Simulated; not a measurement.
**Molecular dynamics, with input and output: SnH5ClO3 (part 1 of 4)**

- system: SnH5ClO3
- method: RKS PBE/def2-SVP

It belongs to a series of runs on one base structure; here: dynamics from the highest image of the converged band. Figures and captions count atoms from 1; the log counts them from 0 in places.

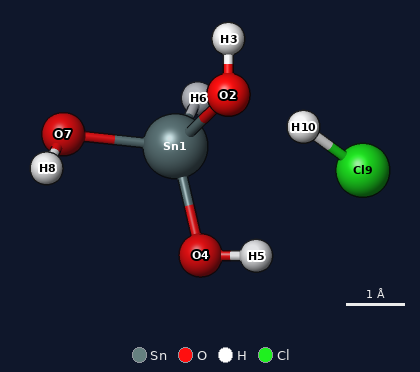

The structure as given in the input (ball-and-stick view, seen at a tilt; atoms are numbered from 1 in the order of the input). Sticks mark near contacts. Bond lengths as drawn: Cl–H 1.42 Å, H–O 0.98 to 0.99 Å, H–Sn 1.72 Å and O–Sn 1.98 to 2.08 Å.

**The input**
```yaml
crystal:
  periodic: [false, false, false]
  atoms:
    - { symbol: Sn, position_ang: [-0.293014, -0.081515, -0.091561] }
    - { symbol: O, position_ang: [-0.014578, -0.001824, 1.970905] }
    - { symbol: H, position_ang: [-0.795478, 0.3412, 2.450387] }
    - { symbol: O, position_ang: [1.532553, -0.535248, -0.716423] }
    - { symbol: H, position_ang: [2.123296, 0.102714, -0.246736] }
    - { symbol: H, position_ang: [-1.157645, 1.301782, -0.628548] }
    - { symbol: O, position_ang: [-1.454573, -1.657192, -0.445827] }
    - { symbol: H, position_ang: [-0.939286, -2.477212, -0.309705] }
    - { symbol: Cl, position_ang: [2.067222, 1.831077, 1.430839] }
    - { symbol: H, position_ang: [1.073602, 0.954219, 1.934368] }
basis:
  gaussian: { orbitals: def2-SVP }
hamiltonian:
  xc: pbe
md:
  timestep: 0.5
  n_steps: 200
  ensemble: nve
  temperature: 300.0
  initial_velocities: maxwell_boltzmann
  seed: 3108
```

Run as:
```bash
dft run input.yaml --threads 4 --pin off --max-ram 5120MiB --backend cpu --events-out ev --progress --plain --runs-dir out
```

**Output**
```
Engine: dft, aarch64-unknown-linux-gnu
Functional definition: PBE
  parameter kappa = 0.804
  parameter beta = 0.06672455060314922
  exchange = pbe_x(kappa = kappa, mu = beta*pi^2/3)
  correlation = pbe_c(beta = beta)
1205 factors; their error is unknown
mean field evaluation 1: about -24541.3237 eV, gradient 9.4e1 eV
mean field evaluation 2: about -24423.9847 eV, gradient 2.4e2 eV
mean field evaluation 4: about -24555.1845 eV, gradient 3.3e1 eV
mean field evaluation 8: about -24557.2762 eV, gradient 4.4e-1 eV
mean field evaluation 16: about -24557.2408 eV, gradient 3.7e-5 eV
mean field -24557.24076487 eV, -902.4619526133 hartree, gradient 3.7e-5 eV, S^2 0.000000; 0 other end points of the search recorded, 0 dependent functions left out
the calculation of the forces begins
reference -24557.24080544 eV, -902.4619541044 hartree; 34, 34 occupied and 77, 77 virtual orbitals, 1205 factors
md step     0: t =     0.00 fs  T =   300.0 K  F+E_penalty+E_count = -24557.24076487 eV  E_kin = 0.310224 eV  conserved = -24556.93054087 eV  (27 SCF iters)
these checks for a lower state are left out or cut short: starts, cluster_reference, orbital_swaps, neighbouring_geometries, increment
1205 factors; their error is unknown
mean field -24557.23777906 eV, -902.4618428868 hartree, gradient 2.4e-5 eV, S^2 0.000000; 0 other end points of the search recorded, 0 dependent functions left out
the calculation of the forces begins
reference -24557.23781967 eV, -902.4618443794 hartree; 34, 34 occupied and 77, 77 virtual orbitals, 1205 factors
md step     1: t =     0.50 fs  T =   297.2 K  F+E_penalty+E_count = -24557.23777906 eV  E_kin = 0.307283 eV  conserved = -24556.93049610 eV  (29 SCF iters)
[... from here on the SCF iterations and repeated set-up lines of each step are left out, up to the last step ...]
md step     2: t =     1.00 fs  T =   289.3 K  F+E_penalty+E_count = -24557.22947121 eV  E_kin = 0.299128 eV  conserved = -24556.93034364 eV  (29 SCF iters)
md step     3: t =     1.50 fs  T =   278.6 K  F+E_penalty+E_count = -24557.21826523 eV  E_kin = 0.288120 eV  conserved = -24556.93014558 eV  (29 SCF iters)
md step     4: t =     2.00 fs  T =   268.1 K  F+E_penalty+E_count = -24557.20726936 eV  E_kin = 0.277282 eV  conserved = -24556.92998759 eV  (29 SCF iters)
md step     5: t =     2.50 fs  T =   260.2 K  F+E_penalty+E_count = -24557.19895509 eV  E_kin = 0.269019 eV  conserved = -24556.92993579 eV  (29 SCF iters)
md step     6: t =     3.00 fs  T =   255.4 K  F+E_penalty+E_count = -24557.19414337 eV  E_kin = 0.264142 eV  conserved = -24556.93000119 eV  (29 SCF iters)
md step     7: t =     3.50 fs  T =   253.1 K  F+E_penalty+E_count = -24557.19183105 eV  E_kin = 0.261695 eV  conserved = -24556.93013641 eV  (29 SCF iters)
md step     8: t =     4.00 fs  T =   251.1 K  F+E_penalty+E_count = -24557.18990964 eV  E_kin = 0.259644 eV  conserved = -24556.93026574 eV  (29 SCF iters)
md step     9: t =     4.50 fs  T =   247.6 K  F+E_penalty+E_count = -24557.18633169 eV  E_kin = 0.256007 eV  conserved = -24556.93032478 eV  (30 SCF iters)
md step    10: t =     5.00 fs  T =   241.6 K  F+E_penalty+E_count = -24557.18012118 eV  E_kin = 0.249834 eV  conserved = -24556.93028677 eV  (30 SCF iters)
md step    11: t =     5.50 fs  T =   233.7 K  F+E_penalty+E_count = -24557.17181155 eV  E_kin = 0.241644 eV  conserved = -24556.93016780 eV  (30 SCF iters)
md step    12: t =     6.00 fs  T =   225.5 K  F+E_penalty+E_count = -24557.16320369 eV  E_kin = 0.233185 eV  conserved = -24556.93001889 eV  (29 SCF iters)
md step    13: t =     6.50 fs  T =   219.2 K  F+E_penalty+E_count = -24557.15657773 eV  E_kin = 0.226672 eV  conserved = -24556.92990527 eV  (29 SCF iters)
md step    14: t =     7.00 fs  T =   216.4 K  F+E_penalty+E_count = -24557.15367466 eV  E_kin = 0.223794 eV  conserved = -24556.92988083 eV  (30 SCF iters)
md step    15: t =     7.50 fs  T =   217.5 K  F+E_penalty+E_count = -24557.15486017 eV  E_kin = 0.224896 eV  conserved = -24556.92996372 eV  (29 SCF iters)
md step    16: t =     8.00 fs  T =   221.2 K  F+E_penalty+E_count = -24557.15884731 eV  E_kin = 0.228721 eV  conserved = -24556.93012624 eV  (30 SCF iters)
md step    17: t =     8.50 fs  T =   225.1 K  F+E_penalty+E_count = -24557.16312699 eV  E_kin = 0.232821 eV  conserved = -24556.93030607 eV  (31 SCF iters)
md step    18: t =     9.00 fs  T =   226.8 K  F+E_penalty+E_count = -24557.16493539 eV  E_kin = 0.234503 eV  conserved = -24556.93043276 eV  (28 SCF iters)
md step    19: t =     9.50 fs  T =   224.3 K  F+E_penalty+E_count = -24557.16235654 eV  E_kin = 0.231902 eV  conserved = -24556.93045409 eV  (30 SCF iters)
md step    20: t =    10.00 fs  T =   217.4 K  F+E_penalty+E_count = -24557.15512696 eV  E_kin = 0.224769 eV  conserved = -24556.93035810 eV  (30 SCF iters)
md step    21: t =    10.50 fs  T =   207.6 K  F+E_penalty+E_count = -24557.14480886 eV  E_kin = 0.214628 eV  conserved = -24556.93018083 eV  (30 SCF iters)
md step    22: t =    11.00 fs  T =   197.5 K  F+E_penalty+E_count = -24557.13420957 eV  E_kin = 0.204213 eV  conserved = -24556.92999683 eV  (30 SCF iters)
md step    23: t =    11.50 fs  T =   189.9 K  F+E_penalty+E_count = -24557.12621575 eV  E_kin = 0.196329 eV  conserved = -24556.92988718 eV  (30 SCF iters)
md step    24: t =    12.00 fs  T =   186.3 K  F+E_penalty+E_count = -24557.12254537 eV  E_kin = 0.192648 eV  conserved = -24556.92989692 eV  (30 SCF iters)
md step    25: t =    12.50 fs  T =   186.7 K  F+E_penalty+E_count = -24557.12306300 eV  E_kin = 0.193054 eV  conserved = -24556.93000888 eV  (30 SCF iters)
md step    26: t =    13.00 fs  T =   189.4 K  F+E_penalty+E_count = -24557.12604282 eV  E_kin = 0.195888 eV  conserved = -24556.93015498 eV  (30 SCF iters)
md step    27: t =    13.50 fs  T =   192.4 K  F+E_penalty+E_count = -24557.12920588 eV  E_kin = 0.198948 eV  conserved = -24556.93025743 eV  (30 SCF iters)
md step    28: t =    14.00 fs  T =   194.0 K  F+E_penalty+E_count = -24557.13092175 eV  E_kin = 0.200653 eV  conserved = -24556.93026918 eV  (29 SCF iters)
md step    29: t =    14.50 fs  T =   194.1 K  F+E_penalty+E_count = -24557.13095192 eV  E_kin = 0.200760 eV  conserved = -24556.93019235 eV  (29 SCF iters)
md step    30: t =    15.00 fs  T =   193.8 K  F+E_penalty+E_count = -24557.13043258 eV  E_kin = 0.200360 eV  conserved = -24556.93007221 eV  (29 SCF iters)
md step    31: t =    15.50 fs  T =   194.6 K  F+E_penalty+E_count = -24557.13118148 eV  E_kin = 0.201208 eV  conserved = -24556.92997363 eV  (29 SCF iters)
md step    32: t =    16.00 fs  T =   198.0 K  F+E_penalty+E_count = -24557.13469535 eV  E_kin = 0.204745 eV  conserved = -24556.92995051 eV  (30 SCF iters)
md step    33: t =    16.50 fs  T =   204.3 K  F+E_penalty+E_count = -24557.14131340 eV  E_kin = 0.211292 eV  conserved = -24556.93002094 eV  (29 SCF iters)
md step    34: t =    17.00 fs  T =   212.5 K  F+E_penalty+E_count = -24557.14992805 eV  E_kin = 0.219767 eV  conserved = -24556.93016112 eV  (29 SCF iters)
md step    35: t =    17.50 fs  T =   220.5 K  F+E_penalty+E_count = -24557.15834722 eV  E_kin = 0.228029 eV  conserved = -24556.93031844 eV  (29 SCF iters)
md step    36: t =    18.00 fs  T =   226.0 K  F+E_penalty+E_count = -24557.16411210 eV  E_kin = 0.233677 eV  conserved = -24556.93043487 eV  (30 SCF iters)
md step    37: t =    18.50 fs  T =   227.2 K  F+E_penalty+E_count = -24557.16541252 eV  E_kin = 0.234946 eV  conserved = -24556.93046685 eV  (28 SCF iters)
md step    38: t =    19.00 fs  T =   223.8 K  F+E_penalty+E_count = -24557.16177435 eV  E_kin = 0.231376 eV  conserved = -24556.93039870 eV  (30 SCF iters)
md step    39: t =    19.50 fs  T =   216.7 K  F+E_penalty+E_count = -24557.15430196 eV  E_kin = 0.224053 eV  conserved = -24556.93024881 eV  (30 SCF iters)
md step    40: t =    20.00 fs  T =   208.2 K  F+E_penalty+E_count = -24557.14537065 eV  E_kin = 0.215301 eV  conserved = -24556.93006955 eV  (31 SCF iters)
md step    41: t =    20.50 fs  T =   201.0 K  F+E_penalty+E_count = -24557.13778987 eV  E_kin = 0.207857 eV  conserved = -24556.92993296 eV  (31 SCF iters)
md step    42: t =    21.00 fs  T =   197.1 K  F+E_penalty+E_count = -24557.13368303 eV  E_kin = 0.203785 eV  conserved = -24556.92989848 eV  (31 SCF iters)
md step    43: t =    21.50 fs  T =   196.9 K  F+E_penalty+E_count = -24557.13357954 eV  E_kin = 0.203601 eV  conserved = -24556.92997856 eV  (30 SCF iters)
md step    44: t =    22.00 fs  T =   199.3 K  F+E_penalty+E_count = -24557.13623468 eV  E_kin = 0.206108 eV  conserved = -24556.93012714 eV  (30 SCF iters)
md step    45: t =    22.50 fs  T =   202.2 K  F+E_penalty+E_count = -24557.13933766 eV  E_kin = 0.209073 eV  conserved = -24556.93026451 eV  (30 SCF iters)
md step    46: t =    23.00 fs  T =   203.5 K  F+E_penalty+E_count = -24557.14073267 eV  E_kin = 0.210411 eV  conserved = -24556.93032208 eV  (30 SCF iters)
md step    47: t =    23.50 fs  T =   202.3 K  F+E_penalty+E_count = -24557.13947993 eV  E_kin = 0.209203 eV  conserved = -24556.93027696 eV  (31 SCF iters)
md step    48: t =    24.00 fs  T =   199.3 K  F+E_penalty+E_count = -24557.13622258 eV  E_kin = 0.206064 eV  conserved = -24556.93015896 eV  (30 SCF iters)
md step    49: t =    24.50 fs  T =   196.0 K  F+E_penalty+E_count = -24557.13274208 eV  E_kin = 0.202711 eV  conserved = -24556.93003127 eV  (30 SCF iters)
md step    50: t =    25.00 fs  T =   194.4 K  F+E_penalty+E_count = -24557.13099469 eV  E_kin = 0.201038 eV  conserved = -24556.92995666 eV  (30 SCF iters)
md step    51: t =    25.50 fs  T =   195.5 K  F+E_penalty+E_count = -24557.13213753 eV  E_kin = 0.202169 eV  conserved = -24556.92996901 eV  (31 SCF iters)
md step    52: t =    26.00 fs  T =   199.1 K  F+E_penalty+E_count = -24557.13599307 eV  E_kin = 0.205932 eV  conserved = -24556.93006149 eV  (31 SCF iters)
md step    53: t =    26.50 fs  T =   204.0 K  F+E_penalty+E_count = -24557.14113841 eV  E_kin = 0.210943 eV  conserved = -24556.93019586 eV  (31 SCF iters)
md step    54: t =    27.00 fs  T =   208.1 K  F+E_penalty+E_count = -24557.14549144 eV  E_kin = 0.215169 eV  conserved = -24556.93032218 eV  (32 SCF iters)
md step    55: t =    27.50 fs  T =   209.6 K  F+E_penalty+E_count = -24557.14709473 eV  E_kin = 0.216698 eV  conserved = -24556.93039704 eV  (30 SCF iters)
md step    56: t =    28.00 fs  T =   207.4 K  F+E_penalty+E_count = -24557.14481245 eV  E_kin = 0.214420 eV  conserved = -24556.93039270 eV  (28 SCF iters)
md step    57: t =    28.50 fs  T =   201.6 K  F+E_penalty+E_count = -24557.13876858 eV  E_kin = 0.208465 eV  conserved = -24556.93030381 eV  (29 SCF iters)
md step    58: t =    29.00 fs  T =   193.7 K  F+E_penalty+E_count = -24557.13041652 eV  E_kin = 0.200263 eV  conserved = -24556.93015318 eV  (30 SCF iters)
md step    59: t =    29.50 fs  T =   185.8 K  F+E_penalty+E_count = -24557.12215643 eV  E_kin = 0.192164 eV  conserved = -24556.92999244 eV  (30 SCF iters)
md step    60: t =    30.00 fs  T =   180.5 K  F+E_penalty+E_count = -24557.11650979 eV  E_kin = 0.186622 eV  conserved = -24556.92988799 eV  (30 SCF iters)
md step    61: t =    30.50 fs  T =   179.1 K  F+E_penalty+E_count = -24557.11509643 eV  E_kin = 0.185209 eV  conserved = -24556.92988791 eV  (29 SCF iters)
md step    62: t =    31.00 fs  T =   181.7 K  F+E_penalty+E_count = -24557.11791463 eV  E_kin = 0.187925 eV  conserved = -24556.92999002 eV  (29 SCF iters)
md step    63: t =    31.50 fs  T =   186.9 K  F+E_penalty+E_count = -24557.12339120 eV  E_kin = 0.193254 eV  conserved = -24556.93013759 eV  (30 SCF iters)
md step    64: t =    32.00 fs  T =   192.4 K  F+E_penalty+E_count = -24557.12924458 eV  E_kin = 0.198991 eV  conserved = -24556.93025339 eV  (30 SCF iters)
md step    65: t =    32.50 fs  T =   196.7 K  F+E_penalty+E_count = -24557.13366347 eV  E_kin = 0.203379 eV  conserved = -24556.93028467 eV  (30 SCF iters)
md step    66: t =    33.00 fs  T =   199.1 K  F+E_penalty+E_count = -24557.13611569 eV  E_kin = 0.205884 eV  conserved = -24556.93023120 eV  (30 SCF iters)
md step    67: t =    33.50 fs  T =   200.4 K  F+E_penalty+E_count = -24557.13737015 eV  E_kin = 0.207232 eV  conserved = -24556.93013797 eV  (29 SCF iters)
md step    68: t =    34.00 fs  T =   201.9 K  F+E_penalty+E_count = -24557.13882196 eV  E_kin = 0.208757 eV  conserved = -24556.93006488 eV  (29 SCF iters)
md step    69: t =    34.50 fs  T =   204.6 K  F+E_penalty+E_count = -24557.14157782 eV  E_kin = 0.211524 eV  conserved = -24556.93005338 eV  (29 SCF iters)
md step    70: t =    35.00 fs  T =   208.6 K  F+E_penalty+E_count = -24557.14581349 eV  E_kin = 0.215705 eV  conserved = -24556.93010860 eV  (29 SCF iters)
md step    71: t =    35.50 fs  T =   213.2 K  F+E_penalty+E_count = -24557.15067727 eV  E_kin = 0.220473 eV  conserved = -24556.93020463 eV  (29 SCF iters)
md step    72: t =    36.00 fs  T =   217.0 K  F+E_penalty+E_count = -24557.15467577 eV  E_kin = 0.224373 eV  conserved = -24556.93030326 eV  (29 SCF iters)
md step    73: t =    36.50 fs  T =   218.5 K  F+E_penalty+E_count = -24557.15627291 eV  E_kin = 0.225903 eV  conserved = -24556.93036979 eV  (30 SCF iters)
md step    74: t =    37.00 fs  T =   216.7 K  F+E_penalty+E_count = -24557.15444708 eV  E_kin = 0.224067 eV  conserved = -24556.93038038 eV  (30 SCF iters)
md step    75: t =    37.50 fs  T =   211.5 K  F+E_penalty+E_count = -24557.14907506 eV  E_kin = 0.218750 eV  conserved = -24556.93032457 eV  (28 SCF iters)
md step    76: t =    38.00 fs  T =   203.9 K  F+E_penalty+E_count = -24557.14109065 eV  E_kin = 0.210881 eV  conserved = -24556.93020932 eV  (30 SCF iters)
md step    77: t =    38.50 fs  T =   195.6 K  F+E_penalty+E_count = -24557.13234784 eV  E_kin = 0.202282 eV  conserved = -24556.93006626 eV  (30 SCF iters)
md step    78: t =    39.00 fs  T =   188.7 K  F+E_penalty+E_count = -24557.12509855 eV  E_kin = 0.195149 eV  conserved = -24556.92995000 eV  (30 SCF iters)
md step    79: t =    39.50 fs  T =   184.9 K  F+E_penalty+E_count = -24557.12113569 eV  E_kin = 0.191219 eV  conserved = -24556.92991631 eV  (30 SCF iters)
md step    80: t =    40.00 fs  T =   184.7 K  F+E_penalty+E_count = -24557.12094913 eV  E_kin = 0.190963 eV  conserved = -24556.92998628 eV  (29 SCF iters)
md step    81: t =    40.50 fs  T =   186.9 K  F+E_penalty+E_count = -24557.12342946 eV  E_kin = 0.193306 eV  conserved = -24556.93012362 eV  (30 SCF iters)
md step    82: t =    41.00 fs  T =   189.7 K  F+E_penalty+E_count = -24557.12643155 eV  E_kin = 0.196179 eV  conserved = -24556.93025226 eV  (30 SCF iters)
md step    83: t =    41.50 fs  T =   191.1 K  F+E_penalty+E_count = -24557.12793053 eV  E_kin = 0.197626 eV  conserved = -24556.93030417 eV  (30 SCF iters)
md step    84: t =    42.00 fs  T =   190.3 K  F+E_penalty+E_count = -24557.12705892 eV  E_kin = 0.196798 eV  conserved = -24556.93026106 eV  (30 SCF iters)
md step    85: t =    42.50 fs  T =   187.8 K  F+E_penalty+E_count = -24557.12440054 eV  E_kin = 0.194240 eV  conserved = -24556.93016096 eV  (30 SCF iters)
md step    86: t =    43.00 fs  T =   185.1 K  F+E_penalty+E_count = -24557.12143849 eV  E_kin = 0.191371 eV  conserved = -24556.93006768 eV  (29 SCF iters)
md step    87: t =    43.50 fs  T =   183.3 K  F+E_penalty+E_count = -24557.11959099 eV  E_kin = 0.189559 eV  conserved = -24556.93003214 eV  (29 SCF iters)
md step    88: t =    44.00 fs  T =   183.1 K  F+E_penalty+E_count = -24557.11943092 eV  E_kin = 0.189364 eV  conserved = -24556.93006645 eV  (30 SCF iters)
md step    89: t =    44.50 fs  T =   184.0 K  F+E_penalty+E_count = -24557.12046766 eV  E_kin = 0.190319 eV  conserved = -24556.93014902 eV  (30 SCF iters)
md step    90: t =    45.00 fs  T =   184.9 K  F+E_penalty+E_count = -24557.12145949 eV  E_kin = 0.191217 eV  conserved = -24556.93024292 eV  (29 SCF iters)
md step    91: t =    45.50 fs  T =   184.4 K  F+E_penalty+E_count = -24557.12097910 eV  E_kin = 0.190665 eV  conserved = -24556.93031423 eV  (29 SCF iters)
md step    92: t =    46.00 fs  T =   181.4 K  F+E_penalty+E_count = -24557.11795175 eV  E_kin = 0.187612 eV  conserved = -24556.93033986 eV  (30 SCF iters)
md step    93: t =    46.50 fs  T =   175.7 K  F+E_penalty+E_count = -24557.11203680 eV  E_kin = 0.181730 eV  conserved = -24556.93030662 eV  (30 SCF iters)
md step    94: t =    47.00 fs  T =   167.9 K  F+E_penalty+E_count = -24557.10383467 eV  E_kin = 0.173621 eV  conserved = -24556.93021354 eV  (28 SCF iters)
md step    95: t =    47.50 fs  T =   159.4 K  F+E_penalty+E_count = -24557.09487656 eV  E_kin = 0.164796 eV  conserved = -24556.93008049 eV  (31 SCF iters)
md step    96: t =    48.00 fs  T =   152.1 K  F+E_penalty+E_count = -24557.08728430 eV  E_kin = 0.157332 eV  conserved = -24556.92995262 eV  (30 SCF iters)
md step    97: t =    48.50 fs  T =   148.1 K  F+E_penalty+E_count = -24557.08305515 eV  E_kin = 0.153169 eV  conserved = -24556.92988662 eV  (30 SCF iters)
md step    98: t =    49.00 fs  T =   148.2 K  F+E_penalty+E_count = -24557.08319580 eV  E_kin = 0.153277 eV  conserved = -24556.92991851 eV  (31 SCF iters)
md step    99: t =    49.50 fs  T =   152.0 K  F+E_penalty+E_count = -24557.08720175 eV  E_kin = 0.157170 eV  conserved = -24556.93003204 eV  (31 SCF iters)
md step   100: t =    50.00 fs  T =   157.8 K  F+E_penalty+E_count = -24557.09331634 eV  E_kin = 0.163152 eV  conserved = -24556.93016393 eV  (31 SCF iters)
md step   101: t =    50.50 fs  T =   163.7 K  F+E_penalty+E_count = -24557.09948665 eV  E_kin = 0.169241 eV  conserved = -24556.93024554 eV  (31 SCF iters)
md step   102: t =    51.00 fs  T =   168.4 K  F+E_penalty+E_count = -24557.10439866 eV  E_kin = 0.174150 eV  conserved = -24556.93024824 eV  (31 SCF iters)
md step   103: t =    51.50 fs  T =   171.9 K  F+E_penalty+E_count = -24557.10792412 eV  E_kin = 0.177728 eV  conserved = -24556.93019604 eV  (30 SCF iters)
md step   104: t =    52.00 fs  T =   174.7 K  F+E_penalty+E_count = -24557.11078751 eV  E_kin = 0.180649 eV  conserved = -24556.93013832 eV  (30 SCF iters)
md step   105: t =    52.50 fs  T =   177.7 K  F+E_penalty+E_count = -24557.11382834 eV  E_kin = 0.183714 eV  conserved = -24556.93011423 eV  (30 SCF iters)
md step   106: t =    53.00 fs  T =   181.1 K  F+E_penalty+E_count = -24557.11740563 eV  E_kin = 0.187274 eV  conserved = -24556.93013173 eV  (31 SCF iters)
```

Time and hardware: the PBE/def2-SVP dynamics run behind this (10 atoms in its input) took 3.6 min of wall time on 4 threads of Arm Neoverse V2, with a peak memory of 0.16 GiB. The host was shared, so the time is rough. The program was a development build.
